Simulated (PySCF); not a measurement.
# C2H5NO2 (SMILES N/C(O)=C\O): revPBE/cc-pVDZ

What is the vertical singlet–triplet gap of C2H5NO2 at revPBE/cc-pVDZ? The job is set up through a Python script.

The calculation is run with PySCF 2.14.0.

2 further runs of the same task are left out: 2 set aside as unsound or not needed.

## 1. The structure to begin with

C2H5NO2 has 10 atoms, charge 0, and is taken as a singlet. SMILES: `N/C(O)=C\O`. Geometry: relaxed at PBE0-D4/def2-TZVP. This is one conformer, not always the lowest.

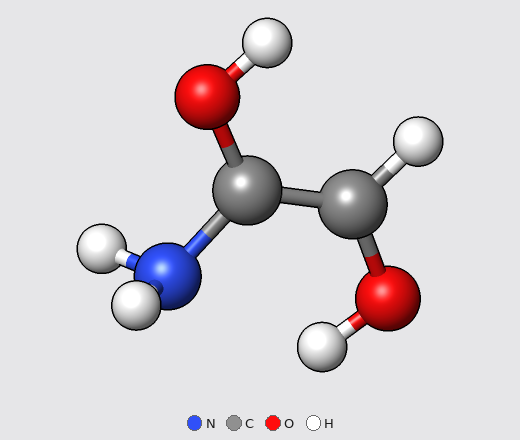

The structure, seen from a chosen angle (nitrogen blue, carbon grey, oxygen red, hydrogen white).

## 2. A single-point energy at revPBE/cc-pVDZ

The input, calc.py:

```python
from pyscf import gto, dft

molecule = gto.M(
    atom='''
N        0.626700       1.158600       0.097800
C        0.030700      -0.020300      -0.380800
O        0.058900      -0.172600      -1.744700
C       -0.503100      -0.882600       0.482800
O       -0.503500      -0.683100       1.824900
H        0.167300       1.983300      -0.272900
H        1.606000       1.210300      -0.160600
H       -0.366300      -1.002700      -1.981800
H       -0.978200      -1.809000       0.183000
H       -0.055400       0.166900       1.955000
''',
    verbose=3,
    charge=0,
    max_memory=1860,
    basis='cc-pvdz',
    spin=0,
)

mf = dft.RKS(molecule, xc='revpbe')
mf.grids.level = 5
mf.conv_tol = 1e-10
mf.kernel()
if not mf.converged:
    mf = mf.newton().run(mf.mo_coeff, mf.mo_occ)

e_tot = mf.e_tot
print('Final energy', e_tot)
```

On the command line:

```sh
$ OMP_NUM_THREADS=1 python calc.py
```

Log:

```text
converged SCF energy = -284.319150715458
Final energy -284.319150715458
```

Wall time 30 s (1 thread of Arm Neoverse V1, shared host); peak memory 0.48 GiB.

## 3. The triplet

The input, job.py:

```python
from pyscf import gto, dft

mol = gto.M(
    atom=[
    ('N', (0.626700, 1.158600, 0.097800)),
    ('C', (0.030700, -0.020300, -0.380800)),
    ('O', (0.058900, -0.172600, -1.744700)),
    ('C', (-0.503100, -0.882600, 0.482800)),
    ('O', (-0.503500, -0.683100, 1.824900)),
    ('H', (0.167300, 1.983300, -0.272900)),
    ('H', (1.606000, 1.210300, -0.160600)),
    ('H', (-0.366300, -1.002700, -1.981800)),
    ('H', (-0.978200, -1.809000, 0.183000)),
    ('H', (-0.055400, 0.166900, 1.955000)),
],
    verbose=3,
    basis='cc-pvdz',
    max_memory=1860,
    spin=2,
)

mf = dft.UKS(mol)
mf.xc = 'revpbe'
mf.grids.level = 5
mf.conv_tol = 1e-10
mf.kernel()
if not mf.converged:
    mf = mf.newton().run(mf.mo_coeff, mf.mo_occ)

e_final = mf.e_tot
print(f'total energy: {e_final:.8f} hartree')
```

On the command line:

```sh
$ OMP_NUM_THREADS=1 python job.py
```

Log:

```text
WARN: HOMO -0.0379733401919107 >= LUMO -0.247229444634731

WARN: HOMO 0.0500241275502044 >= LUMO -0.0337189823932169

WARN: HOMO -0.0119667154888772 >= LUMO -0.147075289858847

WARN: HOMO -0.00227439315879074 >= LUMO -0.130129801744424

WARN: HOMO 0.00204879359911558 >= LUMO -0.11976431496259

WARN: HOMO -9.21108681031235e-05 >= LUMO -0.119997289816146

WARN: HOMO 0.000314132517720278 >= LUMO -0.11869831365233

WARN: HOMO 0.000424889247429228 >= LUMO -0.118350730958915

WARN: HOMO 7.9873184460677e-05 >= LUMO -0.118603403831165

WARN: HOMO 0.000173261458899621 >= LUMO -0.118497878016523

WARN: HOMO 0.000162204922473652 >= LUMO -0.118502337144643

WARN: HOMO 0.00016205610221931 >= LUMO -0.118503041570563

WARN: HOMO 0.000162709904090175 >= LUMO -0.118502790541068

WARN: HOMO 0.000162341454291948 >= LUMO -0.118503815392264

converged SCF energy = -284.168298996896  <S^2> = 2.0047883  2S+1 = 3.0031905
total energy: -284.16829900 hartree
```

Wall time 53 s (1 thread of Arm Neoverse V1, shared host); peak memory 0.51 GiB.

## 4. Outcome

At revPBE/cc-pVDZ:

| quantity | value |
| --- | --- |
| singlet: total energy | -284.31915 Eh |
| singlet: dipole moment | 1.52 D |
| singlet: HOMO energy | -3.97 eV |
| singlet: LUMO energy | 0.84 eV |
| singlet: HOMO–LUMO gap | 4.82 eV |
| triplet: total energy | -284.16830 Eh |
| triplet: dipole moment | 1.37 D |
| triplet: HOMO energy (highest over α and β) | 0.00 eV |
| triplet: ⟨S²⟩ | 2.005 |
| vertical energy of the triplet above the singlet | 4.105 eV |

At this shape the triplet lies 4.10 eV (396 kJ/mol) above the singlet.
